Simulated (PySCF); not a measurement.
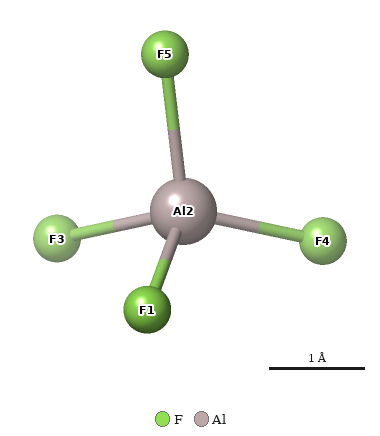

**Figure 1.** The structure as given in the input (ball-and-stick view, seen at a tilt; atoms are numbered from 1 in the order of the input). Sticks mark near contacts. Bond lengths as drawn: Al–F 1.61 to 1.78 Å.

**Geometry relaxation of AlF$_{4}$ (charge −1)**

- system: AlF$_{4}$, charge −1, SMILES [F][Al-]([F])([F])[F]
- method: HF/6-31+G**, RHF, dispersion D3(0) (PySCF 2.14.0)

The atoms were displaced at random from an optimised geometry. Figures and captions count atoms from 1; the log counts them from 0 in places.

Input file (input.py):
```python
from pyscf import gto, scf
from pyscf.geomopt.geometric_solver import kernel as optimise

mol = gto.Mole()
mol.atom = [
    ('F', (-0.255005, -0.247325, 1.564227)),
    ('Al', (0.028866, -0.043151, -0.035326)),
    ('F', (-1.321846, 1.020194, -0.510608)),
    ('F', (0.069520, -1.461558, -0.788936)),
    ('F', (1.437974, 0.909627, -0.336498)),
]
mol.charge = -1
mol.cart = True
mol.verbose = 3
mol.max_memory = 1860
mol.basis = '6-31+g**'
mol.build()

myscf = scf.RHF(mol)
myscf = myscf.density_fit()
myscf.disp = 'd3zero'
converged, mol_eq = optimise(myscf, maxsteps=100)
print('converged:', converged)
print(mol_eq.tostring())

myscf.reset(mol_eq)
mol = mol_eq
myscf.kernel()
e_final = myscf.e_tot
print(f'total energy: {e_final:.8f} hartree')
```

Run on 1 thread of Intel Xeon @ 2.50GHz (Skylake/Cascade Lake), 189 GiB of memory available, shared host.

Launch command:
```bash
OMP_NUM_THREADS=1 python input.py
```

Output:
```
#|     Arguments passed to driver run_optimizer():      |#
customengine              <pyscf.geomopt.geometric_solver.PySCFEngine object>
maxiter                   100
----------------------------------------------------------
Custom engine selected.
Bonds will be generated from interatomic distances less than 1.20 times sum of covalent radii
15 internal coordinates being used (instead of 15 Cartesians)
Internal coordinate system (atoms numbered from 1):
Distance 1-2
Distance 2-3
Distance 2-4
Distance 2-5
Angle 1-2-3
Angle 1-2-4
Angle 1-2-5
Angle 3-2-4
Angle 3-2-5
Angle 4-2-5
Translation-X 1-5
Translation-Y 1-5
Translation-Z 1-5
Rotation-A 1-5
Rotation-B 1-5
Rotation-C 1-5
<class 'geometric.internal.Distance'> : 4
<class 'geometric.internal.Angle'> : 6
<class 'geometric.internal.TranslationX'> : 1
<class 'geometric.internal.TranslationY'> : 1
<class 'geometric.internal.TranslationZ'> : 1
<class 'geometric.internal.RotationA'> : 1
<class 'geometric.internal.RotationB'> : 1
<class 'geometric.internal.RotationC'> : 1
> ===== Optimization Info: ====
> Job type: Energy minimization
> Maximum number of optimization cycles: 100
> Initial / maximum trust radius (Angstrom): 0.100 / 0.300
> Convergence Criteria:
> Will converge when all 5 criteria are reached:
>  |Delta-E| < 1.00e-06
>  RMS-Grad  < 3.00e-04
>  Max-Grad  < 4.50e-04
>  RMS-Disp  < 1.20e-03
>  Max-Disp  < 1.80e-03
> === End Optimization Info ===

Geometry optimization cycle 1
Cartesian coordinates (Angstrom)
 Atom        New coordinates             dX        dY        dZ
   F  -0.255005  -0.247325   1.564227    0.000000  0.000000 -0.000000
  Al   0.028866  -0.043151  -0.035326    0.000000  0.000000  0.000000
   F  -1.321846   1.020194  -0.510608    0.000000  0.000000  0.000000
   F   0.069520  -1.461558  -0.788936    0.000000  0.000000  0.000000
   F   1.437974   0.909627  -0.336498    0.000000 -0.000000  0.000000

WARN: Mole.unit (angstrom) is changed to Bohr

converged SCF energy = -640.07037762928
--------------- DFRHF_Scanner gradients ---------------
         x                y                z
0 F    -0.0019429957     0.0077041078    -0.0291024169
1 Al     0.0159416275    -0.0837704752     0.0083793282
2 F    -0.0229897051     0.0229259201    -0.0006380281
3 F    -0.0018714545     0.0385636331     0.0243089923
4 F     0.0108625277     0.0145768142    -0.0029478756
----------------------------------------------
cycle 1: E = -640.070377629  dE = -640.07  norm(grad) = 0.108292
Step    0 : Gradient = 4.843e-02/8.568e-02 (rms/max) Energy = -640.0703776293
Hessian Eigenvalues: 5.00000e-02 5.00000e-02 5.00000e-02 ... 3.27796e-01 4.46282e-01 4.99451e-01

Geometry optimization cycle 2
Cartesian coordinates (Angstrom)
 Atom        New coordinates             dX        dY        dZ
   F  -0.219759  -0.253222   1.616350    0.035246 -0.005897  0.052123
  Al   0.000989   0.001446  -0.021105   -0.027877  0.044597  0.014221
   F  -1.304945   0.991176  -0.554759    0.016901 -0.029018 -0.044151
   F   0.062168  -1.445378  -0.822122   -0.007352  0.016180 -0.033186
   F   1.421056   0.883765  -0.325505   -0.016918 -0.025862  0.010993
converged SCF energy = -640.079973858066
--------------- DFRHF_Scanner gradients ---------------
         x                y                z
0 F    -0.0013470456     0.0026615213    -0.0078202558
1 Al     0.0076867869    -0.0318711640     0.0040377182
2 F    -0.0093907800     0.0109898165    -0.0020328753
3 F     0.0005463913     0.0135889051     0.0081196789
4 F     0.0025046474     0.0046309211    -0.0023042661
----------------------------------------------
cycle 2: E = -640.079973858  dE = -0.00959623  norm(grad) = 0.0407213
Step    1 : Displace = 5.006e-02/6.320e-02 (rms/max) Trust = 1.000e-01 (=) Grad = 1.821e-02/3.303e-02 (rms/max) E (change) = -640.0799738581 (-9.596e-03) Quality = 1.356
Hessian Eigenvalues: 5.00000e-02 5.00000e-02 5.00000e-02 ... 3.26607e-01 4.33159e-01 4.72543e-01

Geometry optimization cycle 3
Cartesian coordinates (Angstrom)
 Atom        New coordinates             dX        dY        dZ
   F  -0.198882  -0.252203   1.631875    0.020877  0.001019  0.015525
  Al  -0.009929   0.035183  -0.020226   -0.010918  0.033737  0.000879
   F  -1.299670   0.956978  -0.573476    0.005276 -0.034198 -0.018716
   F   0.043496  -1.435141  -0.836583   -0.018672  0.010238 -0.014461
   F   1.424494   0.872970  -0.308731    0.003437 -0.010795  0.016774
converged SCF energy = -640.081588952316
--------------- DFRHF_Scanner gradients ---------------
         x                y                z
0 F    -0.0005447423    -0.0002386514    -0.0003779544
1 Al    -0.0025258281     0.0003406279    -0.0017993959
2 F     0.0038508584    -0.0019985954     0.0015923870
3 F     0.0004993503     0.0024933677     0.0013943935
4 F    -0.0012796382    -0.0005967487    -0.0008094302
----------------------------------------------
cycle 3: E = -640.081588952  dE = -0.00161509  norm(grad) = 0.0065306
Step    2 : Displace = 3.018e-02/3.928e-02 (rms/max) Trust = 1.414e-01 (+) Grad = 2.921e-03/4.622e-03 (rms/max) E (change) = -640.0815889523 (-1.615e-03) Quality = 0.976
Hessian Eigenvalues: 5.00000e-02 5.00000e-02 5.00000e-02 ... 3.28343e-01 4.21362e-01 4.65573e-01

Geometry optimization cycle 4
Cartesian coordinates (Angstrom)
 Atom        New coordinates             dX        dY        dZ
   F  -0.193040  -0.250346   1.632015    0.005842  0.001857  0.000140
  Al  -0.008924   0.035800  -0.021492    0.001005  0.000617 -0.001266
   F  -1.307737   0.957249  -0.577189   -0.008067  0.000272 -0.003713
   F   0.040056  -1.438291  -0.838464   -0.003440 -0.003151 -0.001881
   F   1.429154   0.873375  -0.302011    0.004660  0.000405  0.006720
converged SCF energy = -640.081663635616
--------------- DFRHF_Scanner gradients ---------------
         x                y                z
0 F    -0.0002589888    -0.0002831054     0.0001472039
1 Al    -0.0004995724    -0.0002339458    -0.0006282738
2 F     0.0004717944    -0.0000080130     0.0002998291
3 F     0.0003534184     0.0006375129     0.0005791955
4 F    -0.0000666516    -0.0001124486    -0.0003979548
----------------------------------------------
cycle 4: E = -640.081663636  dE = -7.46833e-05  norm(grad) = 0.00149088
Step    3 : Displace = 6.506e-03/8.886e-03 (rms/max) Trust = 2.000e-01 (+) Grad = 6.667e-04/9.310e-04 (rms/max) E (change) = -640.0816636356 (-7.468e-05) Quality = 1.213
Hessian Eigenvalues: 5.00000e-02 5.00000e-02 5.00000e-02 ... 3.30549e-01 4.24321e-01 4.54792e-01

Geometry optimization cycle 5
Cartesian coordinates (Angstrom)
 Atom        New coordinates             dX        dY        dZ
   F  -0.189490  -0.247857   1.632505    0.003550  0.002489  0.000490
  Al  -0.008262   0.035959  -0.021723    0.000662  0.000159 -0.000231
   F  -1.309589   0.954724  -0.579310   -0.001852 -0.002525 -0.002121
   F   0.036431  -1.439110  -0.841066   -0.003625 -0.000819 -0.002602
   F   1.430418   0.874071  -0.297547    0.001264  0.000696  0.004464
converged SCF energy = -640.081673084636
--------------- DFRHF_Scanner gradients ---------------
         x                y                z
0 F    -0.0000978064    -0.0001369919     0.0002325627
1 Al    -0.0000140322     0.0002137060    -0.0002013381
2 F    -0.0000737375     0.0001301490     0.0000449932
3 F     0.0001219971    -0.0001976289     0.0000199561
4 F     0.0000635790    -0.0000092341    -0.0000961739
----------------------------------------------
cycle 5: E = -640.081673085  dE = -9.44902e-06  norm(grad) = 0.000510821
Step    4 : Displace = 3.908e-03/4.853e-03 (rms/max) Trust = 2.828e-01 (+) Grad = 2.284e-04/2.939e-04 (rms/max) E (change) = -640.0816730846 (-9.449e-06) Quality = 1.174
Hessian Eigenvalues: 5.00000e-02 5.00000e-02 5.00000e-02 ... 3.30953e-01 4.43335e-01 4.66239e-01

Geometry optimization cycle 6
Cartesian coordinates (Angstrom)
 Atom        New coordinates             dX        dY        dZ
   F  -0.188380  -0.246896   1.632651    0.001110  0.000961  0.000147
  Al  -0.008052   0.035693  -0.021541    0.000211 -0.000266  0.000181
   F  -1.309631   0.953542  -0.580028   -0.000042 -0.001182 -0.000718
   F   0.035113  -1.438837  -0.842015   -0.001318  0.000274 -0.000949
   F   1.430458   0.874284  -0.296208    0.000039  0.000214  0.001339
converged SCF energy = -640.081674082852
--------------- DFRHF_Scanner gradients ---------------
         x                y                z
0 F    -0.0000350220    -0.0000341904     0.0000940199
1 Al     0.0000599358     0.0001506916    -0.0000246853
2 F    -0.0000598124     0.0000605061     0.0000060425
3 F     0.0000263114    -0.0001796093    -0.0000607553
4 F     0.0000085873     0.0000026020    -0.0000146218
----------------------------------------------
cycle 6: E = -640.081674083  dE = -9.98216e-07  norm(grad) = 0.000286979
Step    5 : Displace = 1.326e-03/1.663e-03 (rms/max) Trust = 3.000e-01 (+) Grad = 1.283e-04/1.914e-04 (rms/max) E (change) = -640.0816740829 (-9.982e-07) Quality = 1.247
Hessian Eigenvalues: 5.00000e-02 5.00000e-02 5.00000e-02 ... 3.32226e-01 3.94909e-01 4.63477e-01

Geometry optimization cycle 7
Cartesian coordinates (Angstrom)
 Atom        New coordinates             dX        dY        dZ
   F  -0.188020  -0.246649   1.632677    0.000359  0.000247  0.000025
  Al  -0.008051   0.035566  -0.021420    0.000000 -0.000127  0.000121
   F  -1.309561   0.953102  -0.580301    0.000070 -0.000440 -0.000273
   F   0.034720  -1.438509  -0.842241   -0.000393  0.000328 -0.000226
   F   1.430422   0.874275  -0.295856   -0.000036 -0.000009  0.000352
converged SCF energy = -640.081674227722
--------------- DFRHF_Scanner gradients ---------------
         x                y                z
0 F    -0.0000062661     0.0000021240     0.0000036307
1 Al     0.0000301785     0.0000437261     0.0000258279
2 F    -0.0000103661     0.0000088869    -0.0000005501
3 F    -0.0000017846    -0.0000542499    -0.0000298243
4 F    -0.0000117617    -0.0000004871     0.0000009157
----------------------------------------------
cycle 7: E = -640.081674228  dE = -1.4487e-07  norm(grad) = 8.77988e-05
```

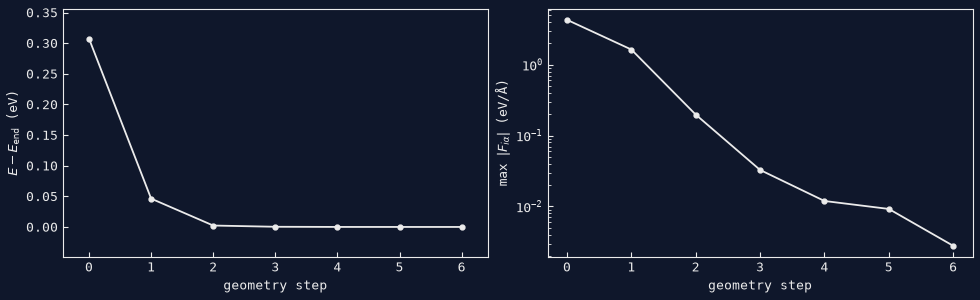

**Figure 2.** Progress of the relaxation, step by step (steps are counted from 0).

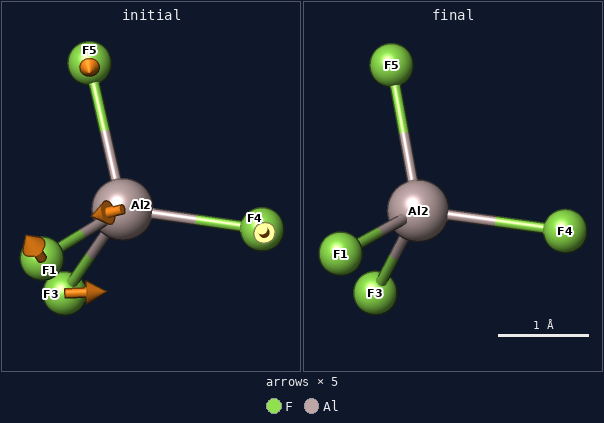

**Figure 3.** Before (left) and after (right) the relaxation, at one scale (ball-and-stick view, seen at a tilt). The orange arrows give the displacements, magnified 5 times. After 6 geometry steps the energy has fallen by 0.307 eV. The largest force component goes from 4.3 to 0.0028 eV/Å. The atom that moves furthest after the best rigid fit is F3 (0.098 Å). By element the largest moves are F 0.098 Å, Al 0.088 Å. Among the contacts that change: Al2–F3 1.784 → 1.688 Å, Al2–F4 1.607 → 1.688 Å, F1–Al2 1.637 → 1.688 Å, Al2–F5 1.727 → 1.688 Å. Among the angles that change: F1–Al2–F3 101.7° → 109.5°, F3–Al2–F5 104.0° → 109.5°, F3–Al2–F4 114.9° → 109.5°. (Atoms are counted from 1 in the order of the input.)

```
Step    6 : Displace = 4.320e-04/5.614e-04 (rms/max) Trust = 3.000e-01 (=) Grad = 3.926e-05/6.193e-05 (rms/max) E (change) = -640.0816742277 (-1.449e-07) Quality = 1.142
Hessian Eigenvalues: 5.00000e-02 5.00000e-02 5.00000e-02 ... 3.32226e-01 3.94909e-01 4.63477e-01
Converged! =D

converged: True
F          -0.18802010       -0.24664858        1.63267657
Al         -0.00805118        0.03556650       -0.02142013
F          -1.30956110        0.95310235       -0.58030091
F           0.03471977       -1.43850858       -0.84224061
F           1.43042161        0.87427531       -0.29585591
converged SCF energy = -640.081674227761
total energy: -640.08167423 hartree
```

Trajectory as extended XYZ (Å, eV, eV/Å), 7 frames, from step=0 to step=6:
```
5
Properties=species:S:1:pos:R:3:forces:R:3 step=0 energy=-17417.20227
F    -0.2550   -0.2473    1.5642    0.0999  -0.3962   1.4965
Al    0.0289   -0.0432   -0.0353   -0.8198   4.3077  -0.4309
F    -1.3218    1.0202   -0.5106    1.1822  -1.1789   0.0328
F     0.0695   -1.4616   -0.7889    0.0962  -1.9830  -1.2500
F     1.4380    0.9096   -0.3365   -0.5586  -0.7496   0.1516
5
Properties=species:S:1:pos:R:3:forces:R:3 step=1 energy=-17417.46340
F    -0.2198   -0.2532    1.6163    0.0693  -0.1369   0.4021
Al    0.0010    0.0014   -0.0211   -0.3953   1.6389  -0.2076
F    -1.3049    0.9912   -0.5548    0.4829  -0.5651   0.1045
F     0.0622   -1.4454   -0.8221   -0.0281  -0.6988  -0.4175
F     1.4211    0.8838   -0.3255   -0.1288  -0.2381   0.1185
5
Properties=species:S:1:pos:R:3:forces:R:3 step=2 energy=-17417.50735
F    -0.1989   -0.2522    1.6319    0.0280   0.0123   0.0194
Al   -0.0099    0.0352   -0.0202    0.1299  -0.0175   0.0925
F    -1.2997    0.9570   -0.5735   -0.1980   0.1028  -0.0819
F     0.0435   -1.4351   -0.8366   -0.0257  -0.1282  -0.0717
F     1.4245    0.8730   -0.3087    0.0658   0.0307   0.0416
5
Properties=species:S:1:pos:R:3:forces:R:3 step=3 energy=-17417.50938
F    -0.1930   -0.2503    1.6320    0.0133   0.0146  -0.0076
Al   -0.0089    0.0358   -0.0215    0.0257   0.0120   0.0323
F    -1.3077    0.9572   -0.5772   -0.0243   0.0004  -0.0154
F     0.0401   -1.4383   -0.8385   -0.0182  -0.0328  -0.0298
F     1.4292    0.8734   -0.3020    0.0034   0.0058   0.0205
5
Properties=species:S:1:pos:R:3:forces:R:3 step=4 energy=-17417.50964
F    -0.1895   -0.2479    1.6325    0.0050   0.0070  -0.0120
Al   -0.0083    0.0360   -0.0217    0.0007  -0.0110   0.0104
F    -1.3096    0.9547   -0.5793    0.0038  -0.0067  -0.0023
F     0.0364   -1.4391   -0.8411   -0.0063   0.0102  -0.0010
F     1.4304    0.8741   -0.2975   -0.0033   0.0005   0.0049
5
Properties=species:S:1:pos:R:3:forces:R:3 step=5 energy=-17417.50966
F    -0.1884   -0.2469    1.6327    0.0018   0.0018  -0.0048
Al   -0.0081    0.0357   -0.0215   -0.0031  -0.0077   0.0013
F    -1.3096    0.9535   -0.5800    0.0031  -0.0031  -0.0003
F     0.0351   -1.4388   -0.8420   -0.0014   0.0092   0.0031
F     1.4305    0.8743   -0.2962   -0.0004  -0.0001   0.0008
5
Properties=species:S:1:pos:R:3:forces:R:3 step=6 energy=-17417.50967
F    -0.1880   -0.2466    1.6327    0.0003  -0.0001  -0.0002
Al   -0.0081    0.0356   -0.0214   -0.0016  -0.0022  -0.0013
F    -1.3096    0.9531   -0.5803    0.0005  -0.0005   0.0000
F     0.0347   -1.4385   -0.8422    0.0001   0.0028   0.0015
F     1.4304    0.8743   -0.2959    0.0006   0.0000   0.0000
```

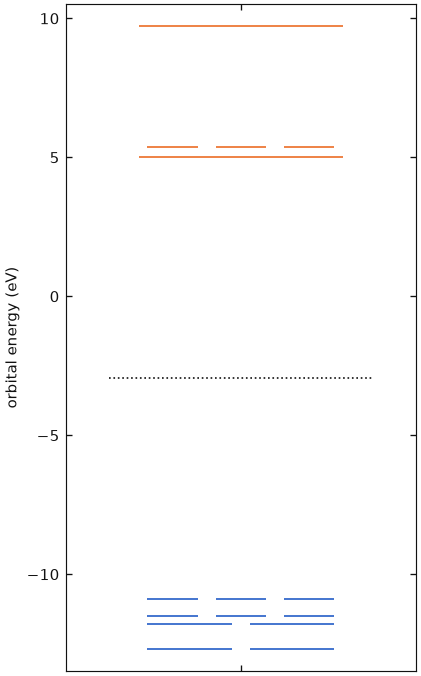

**Figure 4.** Orbital energies near the frontier; the dotted line parts filled from empty levels, and levels within 0.02 eV of each other stand side by side. Highest filled −10.90 eV, lowest empty 5.02 eV, 15.92 eV apart.

Summary:

| quantity | value |
| --- | --- |
| outcome | converged |
| total energy | −640.081674 hartree |
| dispersion energy | −0.002265 hartree |
| basis functions | 99 |
| HOMO | −10.90 eV |
| LUMO | 5.02 eV |
| wall time | 27 s |
| peak memory | 0.26 GiB |

Notes:

Further notes kept with the run: dipole of an ion depends on the origin.
